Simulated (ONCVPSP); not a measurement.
# O: pseudopotential generation

- system: oxygen (O, Z = 8), core [He], reference valence 2s2 2p3 (an ion of charge +1), valence charge 6.
- method: ONCV potential, PBE, scalar-relativistic, made with ONCVPSP 4.0.1

### The input
```
# ATOM AND REFERENCE CONFIGURATION
# atsym  z   nc   nv     iexc    psfile
  O 8.00    1    2        4      upf
#
#   n    l    f
    1    0    2.00
    2    0    2.00
    2    1    3.00
#
# PSEUDOPOTENTIAL AND OPTIMIZATION
# lmax
    1
#
#   l,   rc,      ep,       ncon, nbas, qcut
    0    0.60    0.00    4    9   14.10
    1    0.95    0.00    3    6    7.90
#
# LOCAL POTENTIAL
# lloc, lpopt,  rc(5),   dvloc0
    4    5    0.55    3.00
#
# VANDERBILT-KLEINMAN-BYLANDER PROJECTORs
# l, nproj, debl
    0    2    0.70
    1    2    1.70
#
# MODEL CORE CHARGE
# icmod, fcfact, rcfact
    3    3.00    1.10
#
# LOG DERIVATIVE ANALYSIS
# epsh1, epsh2, depsh
   -3.00    5.00    0.02
#
# OUTPUT GRID
# rlmax, drl
    6.00    0.01
#
# TEST CONFIGURATIONS
# ncnf
    4
# nvcnf
#   n    l    f
    2
    2    0    2.00
    2    1    4.00
#
    2
    2    0    2.00
    2    1    2.00
#
    2
    2    0    2.00
    2    1    1.00
#
    2
    2    0    2.00
    2    1    3.50
#
```

Run as:
```bash
oncvpsp.x < O.dat > O.out
```

### Log (extracts)
```
ONCVPSP  (Optimized Norm-Conservinng Vanderbilt PSeudopotential)
scalar-relativistic version 4.0.1

#   n    l    f        energy (Ha)
    1    0    2.00    -1.9608191E+01
    2    0    2.00    -1.4576146E+00
    2    1    3.00    -8.9851879E-01

Reference configufation results
  iterations    21
  all-electron total energy (Ha)   -7.43980121D+01

Begin loop to  construct optimized pseudo wave functions
and semi-local pseudopoentials for all angular momenta

WARNING wellstate: negative energy specified for n= 3 l=  0
WARNING scattering state with energy  0.25000000
WARNING will be used for the first projector

   Wellstate for l =  0  n =  3
     eigenvalue =   0.2500
     asymptotic potential =   0.7500
     half-point radius =  2.5214

Calculating optimized projector #   1

 for l=   0

    Fraction of norm inside rc  0.124710
    Optimizing pswf for qcut=  14.10 a_B^-1,  ecut=  99.39 Ha
    Residual kinetic energy error=  5.34D-04 Ha

    Energy error per electron        Cutoff
         Ha          eV             Ha
         0.01000     0.27211       28.42
         0.00100     0.02721       87.13
         0.00010     0.00272      545.65
         0.00001     0.00027      687.15

Calculating optimized projector #   2

 for l=   0

    Fraction of norm inside rc  0.027536
    Optimizing pswf for qcut=  14.10 a_B^-1,  ecut=  99.39 Ha
    Residual kinetic energy error=  1.23D-04 Ha

    Energy error per electron        Cutoff
         Ha          eV             Ha
         0.01000     0.27211       23.04
         0.00100     0.02721       38.90
         0.00010     0.00272      149.25
         0.00001     0.00027      820.82

   Wellstate for l =  1  n =  3
     eigenvalue =   0.8015
     asymptotic potential =   1.3015
     half-point radius =  2.2108

Calculating optimized projector #   1

 for l=   1

    Fraction of norm inside rc  0.463681
    Optimizing pswf for qcut=   7.89 a_B^-1,  ecut=  31.13 Ha
    Residual kinetic energy error=  9.76D-03 Ha

    Energy error per electron        Cutoff
         Ha          eV             Ha
         0.01000     0.27211       31.02
         0.00100     0.02721      110.23
         0.00010     0.00272      182.98

Calculating optimized projector #   2

 for l=   1

    Fraction of norm inside rc  0.120136
    Optimizing pswf for qcut=   7.89 a_B^-1,  ecut=  31.13 Ha
    Residual kinetic energy error=  6.54D-03 Ha

    Energy error per electron        Cutoff
         Ha          eV             Ha
         0.01000     0.27211       29.02
         0.00100     0.02721       42.49
         0.00010     0.00272      128.00
         0.00001     0.00027      263.98

Construct Vanderbilt / Kleinmman-Bylander projectors

B matrix Hermiticity error, ll=   0
   1   2    7.0569E-05

  Orthonormal projector coefficients -6.4601E+01  9.3620E+00

B matrix Hermiticity error, ll=   1
   1   2    1.0492E-04

  Orthonormal projector coefficients -1.1841E+01 -2.9693E+00

Model core correction analysis
  based on d2Exc/dn_idn_j

d2excae - all-electron derivatives

   -6.156343D-02   -5.487376D-02
   -5.487677D-02   -5.462991D-02

d2excps - pseudofunction derivatives with no core correction

   -6.027683D-02   -5.740136D-02
   -5.740273D-02   -5.813719D-02

rms 2nd derivative error    2.584836E-03

rmatch, rhocmatch    0.3851   10.3795

Teter function model core charge with specified parameters

d2excps - pseudofunction derivatives with core correction

   -5.981550D-02   -5.747682D-02
   -5.747729D-02   -5.862295D-02

rms 2nd derivative error    2.852114E-03

Pseudoatom total energy  -15.160409

Diagnostic tests using Vanderbilt-Kleinman-Bylander pseudopotentials
  1 or more projectors used as specified by nproj input data

   l    rcore       rmatch      e in        delta e   norm test  slope test

   0   0.6031116   0.6214234  -1.4576146   0.0000132   1.0000690   1.0000489
   0   0.6031116   0.6214234   0.2500000   0.0001380   1.0003048   1.0003048

   1   0.9502639   0.9791160  -0.8985188  -0.0001884   1.0000041   0.9993859
   1   0.9502639   0.9791160   0.8014812  -0.0002391   1.0001086   1.0001086

 Testing for bound ghosts
   n   l    E NL Schr. Eq   E Basis Diag.   E Cutoff

       0                      -15.748992    950.61  WARNING - GHOST(-)
   1   0       -1.457601       -1.108017    950.61

   2   1       -0.898707       -0.865254    169.82

 Testing for highly-localized positive-energy ghosts
       l    <radius>/rc     E Basis Diag.   E Cutoff

Test configuration 0

   n   l     f        eae           eps        diff
   1   0  2.0000  -19.60819054
   2   0  2.0000   -1.45761465   -1.45760143    1.32D-05
   2   1  3.0000   -0.89851879   -0.89870714   -1.88D-04

    Total energies and differences
      AE_ref= -7.43980121D+01  AE_tst= -7.43980121D+01  dif=  0.00D+00
      PS_ref= -1.51604095D+01  PS_tst= -1.51604095D+01  dif=  5.15D-14
      PSP excitation error= -5.15D-14

Test configuration 1

   n   l     f        eae           eps        diff
   1   0  2.0000  -18.91476935
   2   0  2.0000   -0.88057190   -0.87987305    6.99D-04
   2   1  4.0000   -0.33186936   -0.33232456   -4.55D-04

    Total energies and differences
      AE_ref= -7.43980121D+01  AE_tst= -7.50018258D+01  dif= -6.04D-01
      PS_ref= -1.51604095D+01  PS_tst= -1.57647084D+01  dif= -6.04D-01
      PSP excitation error=  4.85D-04

Test configuration 2

   n   l     f        eae           eps        diff
   1   0  2.0000  -20.49678569
   2   0  2.0000   -2.14418580   -2.14374319    4.43D-04
   2   1  2.0000   -1.58911092   -1.58596630    3.14D-03

    Total energies and differences
      AE_ref= -7.43980121D+01  AE_tst= -7.31637494D+01  dif=  1.23D+00
      PS_ref= -1.51604095D+01  PS_tst= -1.39271801D+01  dif=  1.23D+00
      PSP excitation error=  1.03D-03

Test configuration 3

   n   l     f        eae           eps        diff
   1   0  2.0000  -21.56493167
   2   0  2.0000   -2.92121457   -2.91657942    4.64D-03
   2   1  1.0000   -2.38713604   -2.37289230    1.42D-02

    Total energies and differences
      AE_ref= -7.43980121D+01  AE_tst= -7.11841145D+01  dif=  3.21D+00
      PS_ref= -1.51604095D+01  PS_tst= -1.19552310D+01  dif=  3.21D+00
      PSP excitation error=  8.72D-03

Test configuration 4

   n   l     f        eae           eps        diff
   1   0  2.0000  -19.23557616
   2   0  2.0000   -1.15363347   -1.15331895    3.15D-04
   2   1  3.5000   -0.59818768   -0.59871029   -5.23D-04

    Total energies and differences
      AE_ref= -7.43980121D+01  AE_tst= -7.47708363D+01  dif= -3.73D-01
      PS_ref= -1.51604095D+01  PS_tst= -1.55334506D+01  dif= -3.73D-01
      PSP excitation error=  2.17D-04
```

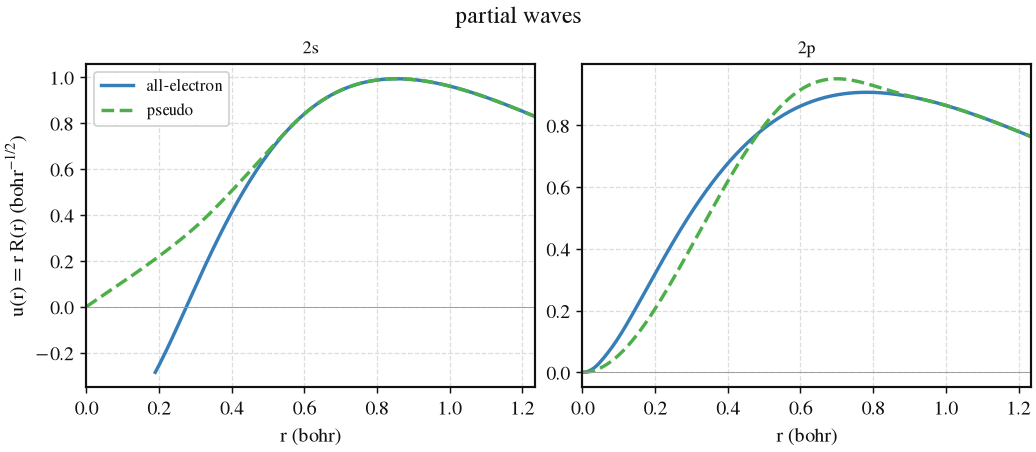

*Pseudo-waves (dashed) against the all-electron radial functions (solid). The innermost oscillations of some all-electron curves aren't drawn. Reference configuration 2s2 2p3.*

- Matching radii: 2s at 0.60 bohr; 2p at 0.95 bohr. The curves merge smoothly, so the plot gives these only roughly.
- Nodes of the pseudo-waves: 2s has no node; 2p has no node.
- Cutoffs needed: 110 Ha (loose) and 546 Ha (tight), as the cutoffs at which the residual kinetic energy of the hardest occupied pseudo-wave falls to 1 and 0.1 mHa per electron. The potential isn't sound: its ghost test gives GHOST(-) flagged for s at -428.6 eV; no localised positive-energy state flagged.

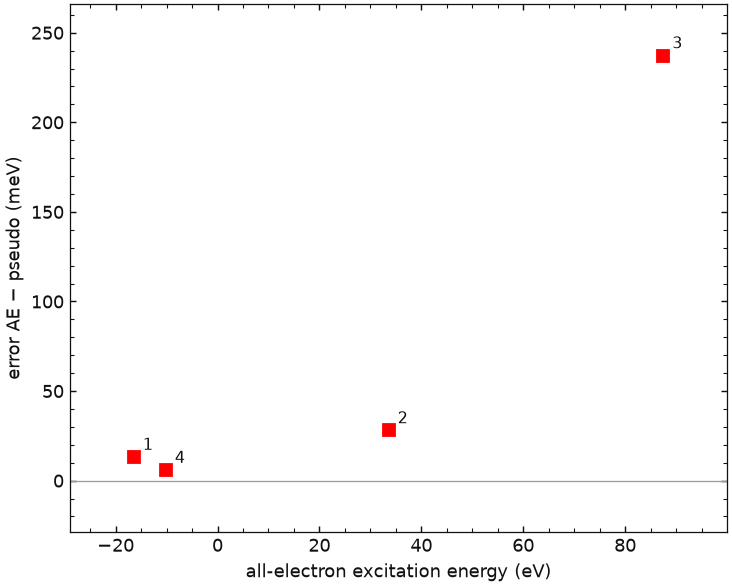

*Errors, all-electron minus pseudo, of the energies of valence configurations relative to the unpolarised reference 2s2 2p3. Points: 1 = 2s2 2p4; 2 = 2s2 2p2; 3 = 2s2 2p1; 4 = 2s2 2p3.5.*

- Worst configuration: 2s2 2p1 (charge +3): the error is +237 meV on an all-electron energy of +87.45 eV relative to the reference, or 0.27 %.
- Configurations within 10 meV and within 50 meV: 1 and 3 of 4.
- Errors in meV: 2s2 2p4: +13; 2s2 2p2: +28; 2s2 2p1: +237; 2s2 2p3.5: +5.9.

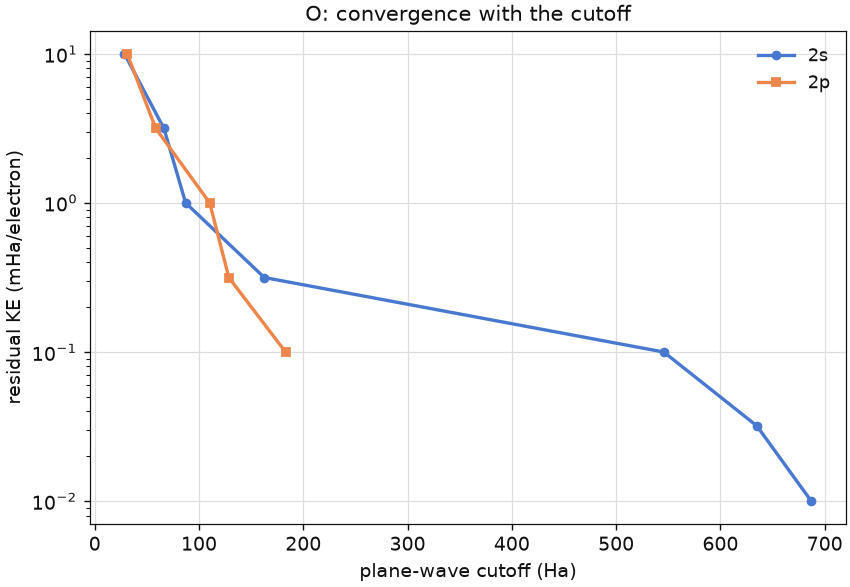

*Residual kinetic energy of the pseudo-waves (the first of each channel, and further valence shells) beyond the plane-wave cutoff, as the generator prints it.*

- Hardest wave at 1 mHa per electron: 2p, with rc = 0.95 bohr and qcut = 7.9 1/bohr. The optimisation minimises, but can't always remove, the kinetic energy above qcut²/2 = 31.2 Ha, and a larger rc would as a rule soften the wave at some cost in transferability.
- Cutoffs for 1 mHa per electron: 2p: 110 Ha; 2s: 87 Ha.
- Cutoffs for the occupied states: 110 Ha for 1 mHa and 546 Ha for 0.1 mHa per electron. The first is set by 2p.

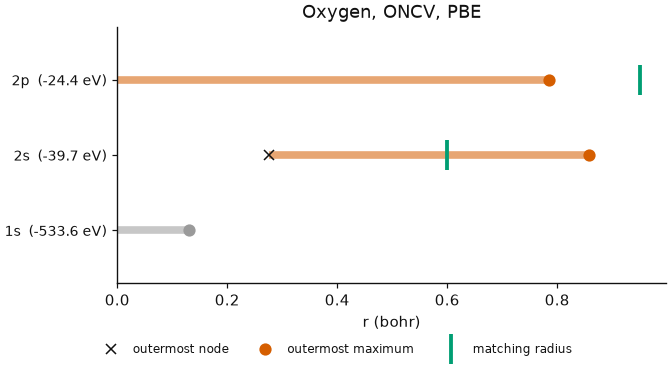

*Outer shells of the all-electron reference atom: each bar runs from the outermost node (or the nucleus) to the outermost maximum of u(r); the tick is the radius chosen for the pseudo-wave. Shells without a tick have no pseudo-wave of their own. Levels, nodes and maxima are from ld1.x, scalar-relativistic.*

- Radii against the shells: 2s: 0.60 bohr, between node and maximum; 2p: 0.95 bohr, outside the maximum.

### Key numbers

- outcome: generated, with a ghost state
- cutoffs needed: 110 Ha and 546 Ha (the cutoffs at which the residual kinetic energy of the hardest occupied pseudo-wave falls to 1 and 0.1 mHa per electron)
- ghost test: GHOST(-) flagged for s at -428.6 eV; no localised positive-energy state flagged
- largest excitation error: +237 meV (all-electron minus pseudo) for 2s2 2p1, out of 4 test configurations
- rms error of d²Exc/dni dnj: 2.58 mHa without and 2.85 mHa with the model core
- range over which the phases arctan(r R′/R) at the test radius agree within 0.05 rad (a looser test near the poles than one of phase shifts): s: over the whole range computed; p: over the whole range computed; d: not judged, local potential alone; f: not judged, local potential alone
- hardware: 1 CPU thread, shared host
- wall time: 3.1 s

### Remarks

The potential has a bound ghost state, so it can't be used as it stands. Warnings of the program, in the generation or the tests: wellstate: negative energy specified for n= 3 l= 0.
